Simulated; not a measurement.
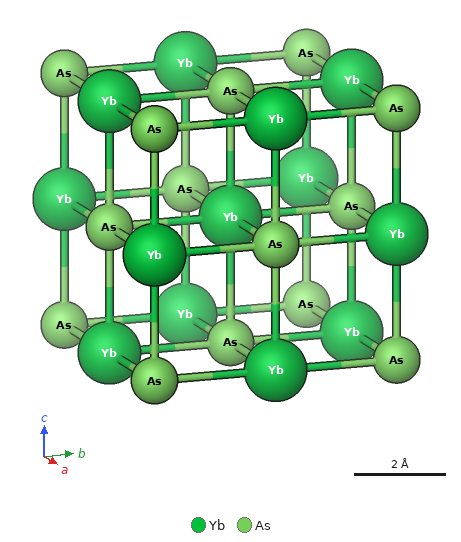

**Figure 1.** The structure (ball-and-stick view of the cell 4 times as large as that of the calculation, set on its symmetry axes, seen slightly off an axis).

## Single-point calculation, with input and output: YbAs (part 1 of 2)

YbAs (2 atoms in the cell), computed with DFT, PBE, dispersion d3bj, plane waves, PAW, Ueff = 6 eV on Yb f, spin-polarised.

The structure was built on a prototype by a generator; it need not be a known phase.

## Input file
```yaml
crystal:
  lattice:
    - [0.0, 2.8490013943, 2.8490013943]
    - [2.8490013943, 0.0, 2.8490013943]
    - [2.8490013943, 2.8490013943, 0.0]
  atoms:
    - { symbol: Yb, position: [0.5, 0.5, 0.5], spin: 1.0 }
    - { symbol: As, position: [0.0, 0.0, 0.0] }
basis:
  ecutwfc: 420
  ecutrho_ratio: 4
kpoints:
  mp_grid: { grid: [8, 8, 8] }
hamiltonian:
  xc: pbe
  hubbard: { sites: [{ species: Yb, l: f, u_eff: 6.0 }] }
  dispersion: d3bj
scf:
  occupations: { method: gaussian, width: 0.05 }
  n_extra_bands: 32
output:
  forces: true
  stress: true
  write_density: true
  write_potential: true
  elf: true
  volumetric_format: npy
magnetization:
  spin_polarized: true
```

Command:
```bash
dft run input.yaml --threads 4 --pin off --max-ram 6144MiB --backend cpu --events-out ev --progress --plain --runs-dir out
```

## Output
```
Yb: projections on atomic orbitals take those of the free atom [Kr 4d10] 4f14 5s2 5p6 5d0 6s2, of charge +0.00 (hamiltonian.pseudopotentials.projection_atoms); the dataset's partial waves leave at most 1.5e-4 of an orbital's norm unspanned inside its sphere
As: projections on atomic orbitals take those of the free atom [Ar] 3d10 4s2 4p3, of charge +0.00 (hamiltonian.pseudopotentials.projection_atoms); the dataset's partial waves leave at most 1.7e-6 of an orbital's norm unspanned inside its sphere
scf.n_extra_bands = 32 over 20 filled bands (N_el = 39.0): the run solves 52 bands
Engine: dft, aarch64-unknown-linux-gnu
Pseudopotentials: kind: paw
Pseudopotential: Yb, paw, valence charge 24, recommended cutoff 420 eV (normal), Yb.paw
Pseudopotential: As, paw, valence charge 15, recommended cutoff 420 eV (normal), As.paw
Functional definition: PBE
  parameter kappa = 0.804
  parameter beta = 0.06672455060314922
  exchange = pbe_x(kappa = kappa, mu = beta*pi^2/3)
  correlation = pbe_c(beta = beta)
Crystal: 2 atoms, lattice volume = 46.250 Å³
Basis set: ecut = 420 eV, 893 PW (Γ), exchange–correlation on 54×54×54 points (8 copies of the dense FFT grid, shifted against one another)
Bands: 52, of which v1, the nominal top of the filled ones, is band 20 counted from 1 (19 counted from 0)
Symmetry: 48 space group operations
Space group: Fm-3m (ITA 225), of the structure as read, at distance tolerance 3.6e-5 Å
Magnetic group: BNS 225.116 (UNI 1618), of the structure as read, at distance tolerance 3.6e-5 Å
k-points: 29 of 512
Non-local potential: Yb, projectors of the file, l = 0: 3, l = 1: 2, l = 2: 2, l = 3: 3
Non-local potential: As, projectors of the file, l = 0: 2, l = 1: 2, l = 2: 3, l = 3: 1
PAW form: soft (Blöchl's): semilocal exchange-correlation on the pseudo side does not see the compensation charge
PAW one-centre angular grid: Yb, 590 points (default); XC on 64 Gauss nodes
PAW one-centre angular grid: As, 590 points (default); XC on 64 Gauss nodes
Initial density: superposition of atomic densities (chi_scale 0.1, normalization cell)
Initial wavefunctions: pseudopotential atomic-orbital guess
Functional: x = pbe(κ = 0.804, μ = 0.2195149727645171), c = pbe(β = 0.06672455060314922)
iter 1 solved again at ethr=6.78e-4 eV; its pass at ethr=3.10e-3 eV (dr2=2.64e-1 eV) is discarded
SCF iter   1: F=—  HF=-18653.103078 eV  |F-HF|=—  |Δ(HF+E_count)|=         —  Δρ=4.57e-2 (↑4.57e-2 ↓4.08e-2)  dr2=3.94e0  dr2_m=3.01e-3  M=0.958 μB ∫|m|=0.958 μB  β_m=0.30  ethr=6.78e-4  ⟨swp⟩=4.0  Hψ=20169  notcnv=0
preconditioner: auto → none  [insulator: Δε(μ)=0.290 eV  Ē_g=28.181 eV  σ=0.050 eV  W_gap=0.99  n_scr=14 (ndim 8)  ℏωp=28.4 eV  f_vac=0.000  D(μ)=0.01/eV (n_scr^D=0)  ε∞_Penn≈2.0]
SCF iter   2: F=—  HF=-18652.912929 eV  |F-HF|=—  |Δ(HF+E_count)|=   1.90e-1  Δρ=1.65e-2 (↑1.65e-2 ↓1.27e-2)  dr2=1.13e-1  dr2_m=5.12e-2  M=0.840 μB ∫|m|=0.840 μB  β_m=0.30  ethr=6.78e-4  ⟨swp⟩=5.8  Hψ=9536  notcnv=0  defer=1
preconditioner: auto → Kerker (q_TF=auto, 2.652 Å⁻¹)  [metal: Δε(μ)=0.021 eV  Ē_g=30.237 eV  σ=0.050 eV  W_gap=0.23  n_scr=14 (ndim 8)  ℏωp=28.4 eV  f_vac=0.000  D(μ)=1.26/eV (n_scr^D=14)]
spin=Collinear: Kerker preconditioning applied to the charge; magnetization (m = ρ↑ − ρ↓) channel mixes plain (no charge-response kernel on spin).
SCF iter   3: F=—  HF=-18653.003531 eV  |F-HF|=—  |Δ(HF+E_count)|=   9.06e-2  Δρ=1.54e-2 (↑1.54e-2 ↓7.20e-3)  dr2=1.21e-1  dr2_m=2.61e-2  M=0.849 μB ∫|m|=0.849 μB  β_m=0.45  ethr=2.91e-4  ⟨swp⟩=3.0  Hψ=6594  notcnv=0
SCF iter   4: F=—  HF=-18653.059728 eV  |F-HF|=—  |Δ(HF+E_count)|=   5.62e-2  Δρ=1.10e-2 (↑3.26e-3 ↓1.10e-2)  dr2=6.97e-2  dr2_m=8.06e-3  M=0.890 μB ∫|m|=0.892 μB  β_m=0.41  ethr=2.91e-4  ⟨swp⟩=3.0  Hψ=6184  notcnv=0  defer=2
SCF iter   5: F=—  HF=-18653.084484 eV  |F-HF|=—  |Δ(HF+E_count)|=   2.48e-2  Δρ=7.42e-3 (↑2.04e-3 ↓7.42e-3)  dr2=2.17e-2  dr2_m=5.52e-3  M=0.891 μB ∫|m|=0.892 μB  β_m=0.71  ethr=1.79e-4  ⟨swp⟩=3.4  Hψ=5877  notcnv=0  defer=1
SCF iter   6: F=—  HF=-18653.086560 eV  |F-HF|=—  |Δ(HF+E_count)|=   2.08e-3  Δρ=1.81e-3 (↑5.42e-4 ↓1.81e-3)  dr2=2.05e-3  dr2_m=2.54e-4  M=0.927 μB ∫|m|=0.930 μB  β_m=0.61  ethr=5.57e-5  ⟨swp⟩=3.0  Hψ=7555  notcnv=0
SCF iter   7: F=—  HF=-18653.098800 eV  |F-HF|=—  |Δ(HF+E_count)|=   1.22e-2  Δρ=2.44e-3 (↑6.13e-4 ↓2.44e-3)  dr2=1.88e-3  dr2_m=8.69e-4  M=0.905 μB ∫|m|=0.912 μB  β_m=0.61  ethr=5.26e-6  ⟨swp⟩=2.0  Hψ=6014  notcnv=0
SCF iter   8: F=—  HF=-18653.104743 eV  |F-HF|=—  |Δ(HF+E_count)|=   5.94e-3  Δρ=1.73e-3 (↑2.92e-4 ↓1.73e-3)  dr2=1.10e-3  dr2_m=3.64e-4  M=0.897 μB ∫|m|=0.905 μB  β_m=0.81  ethr=4.82e-6  ⟨swp⟩=2.0  Hψ=3953  notcnv=0
SCF iter   9: F=—  HF=-18653.108923 eV  |F-HF|=—  |Δ(HF+E_count)|=   4.18e-3  Δρ=7.59e-4 (↑7.62e-5 ↓7.59e-4)  dr2=2.03e-4  dr2_m=6.79e-5  M=0.892 μB ∫|m|=0.900 μB  β_m=0.90  ethr=2.83e-6  ⟨swp⟩=2.0  Hψ=5350  notcnv=0
SCF iter  10: F=—  HF=-18653.110754 eV  |F-HF|=—  |Δ(HF+E_count)|=   1.83e-3  Δρ=4.66e-4 (↑2.84e-5 ↓4.66e-4)  dr2=9.62e-5  dr2_m=2.17e-5  M=0.891 μB ∫|m|=0.897 μB  β_m=0.95  ethr=5.21e-7  ⟨swp⟩=2.0  Hψ=4159  notcnv=0
SCF iter  11: F=—  HF=-18652.456616 eV  |F-HF|=—  |Δ(HF+E_count)|=         —  Δρ=1.19e-1 (↑7.01e-2 ↓1.19e-1)  dr2=1.22e0  dr2_m=3.76e0  M=-0.447 μB ∫|m|=0.449 μB  β_m=0.95  ethr=2.47e-7  ⟨swp⟩=2.0  Hψ=3667  notcnv=0
Mixer restart at iter 11: flushing history
SCF iter  12: F=—  HF=-18653.920519 eV  |F-HF|=—  |Δ(HF+E_count)|=    1.46e0  Δρ=1.20e-2 (↑1.20e-2 ↓1.15e-2)  dr2=1.46e-1  dr2_m=1.52e-4  M=-0.355 μB ∫|m|=0.358 μB  β_m=0.92  ethr=2.47e-7  ⟨swp⟩=5.9  Hψ=14839  notcnv=0
SCF iter  13: F=—  HF=-18656.581419 eV  |F-HF|=—  |Δ(HF+E_count)|=    2.66e0  Δρ=7.55e-2 (↑7.55e-2 ↓3.25e-2)  dr2=4.47e0  dr2_m=2.04e-1  M=-0.076 μB ∫|m|=0.077 μB  β_m=0.61  ethr=2.47e-7  ⟨swp⟩=5.6  Hψ=13491  notcnv=0  recentre
SCF iter  14: F=—  HF=-18653.358560 eV  |F-HF|=—  |Δ(HF+E_count)|=    3.22e0  Δρ=1.97e-2 (↑1.97e-2 ↓5.99e-3)  dr2=3.91e-1  dr2_m=2.28e-2  M=-0.200 μB ∫|m|=0.200 μB  β_m=0.80  ethr=2.47e-7  ⟨swp⟩=5.5  Hψ=13213  notcnv=0
SCF iter  15: F=—  HF=-18653.318390 eV  |F-HF|=—  |Δ(HF+E_count)|=   4.02e-2  Δρ=1.89e-2 (↑1.89e-2 ↓3.73e-3)  dr2=1.31e-1  dr2_m=3.23e-2  M=-0.182 μB ∫|m|=0.183 μB  β_m=0.90  ethr=2.47e-7  ⟨swp⟩=5.0  Hψ=13865  notcnv=0
SCF iter  16: F=—  HF=-18653.321911 eV  |F-HF|=—  |Δ(HF+E_count)|=   3.52e-3  Δρ=5.25e-3 (↑5.25e-3 ↓2.81e-3)  dr2=1.88e-2  dr2_m=8.35e-4  M=-0.165 μB ∫|m|=0.165 μB  β_m=0.95  ethr=2.47e-7  ⟨swp⟩=4.9  Hψ=10549  notcnv=0
SCF iter  17: F=—  HF=-18653.345458 eV  |F-HF|=—  |Δ(HF+E_count)|=   2.35e-2  Δρ=5.47e-3 (↑5.47e-3 ↓3.60e-3)  dr2=2.34e-3  dr2_m=8.59e-3  M=-0.124 μB ∫|m|=0.124 μB  β_m=0.80  ethr=2.47e-7  ⟨swp⟩=4.3  Hψ=10082  notcnv=0
SCF iter  18: F=—  HF=-18653.347457 eV  |F-HF|=—  |Δ(HF+E_count)|=   2.00e-3  Δρ=6.30e-3 (↑6.30e-3 ↓5.81e-3)  dr2=3.43e-4  dr2_m=1.55e-2  M=-0.052 μB ∫|m|=0.053 μB  β_m=0.90  ethr=2.47e-7  ⟨swp⟩=2.6  Hψ=4469  notcnv=0
SCF iter  19: F=—  HF=-18653.349026 eV  |F-HF|=—  |Δ(HF+E_count)|=   1.57e-3  Δρ=2.71e-3 (↑2.71e-3 ↓1.83e-3)  dr2=3.30e-4  dr2_m=2.18e-3  M=-0.025 μB ∫|m|=0.025 μB  β_m=0.95  ethr=2.47e-7  ⟨swp⟩=2.6  Hψ=5964  notcnv=0
SCF iter  20: F=—  HF=-18653.348975 eV  |F-HF|=—  |Δ(HF+E_count)|=   5.17e-5  Δρ=5.95e-4 (↑5.95e-4 ↓2.71e-4)  dr2=5.50e-5  dr2_m=7.74e-5  M=-0.009 μB ∫|m|=0.010 μB  β_m=0.98  ethr=2.47e-7  ⟨swp⟩=2.1  Hψ=4167  notcnv=0
SCF iter  21: F=—  HF=-18653.348985 eV  |F-HF|=—  |Δ(HF+E_count)|=   1.01e-5  Δρ=6.05e-5 (↑6.05e-5 ↓4.79e-5)  dr2=4.56e-7  dr2_m=1.19e-6  M=-0.004 μB ∫|m|=0.004 μB  β_m=0.99  ethr=1.41e-7  ⟨swp⟩=2.1  Hψ=4044  notcnv=0
Initial density: handed on by an earlier stage of this run
iter 1 solved again at ethr=1.05e-9 eV; its pass at ethr=2.56e-6 eV (dr2=4.11e-7 eV) is discarded
```

The run behind this (2 atoms in its input) took 52 s of wall time on 4 threads of Arm Neoverse V2, with a peak memory of 0.52 GiB. The host was shared, and the program was a development build.
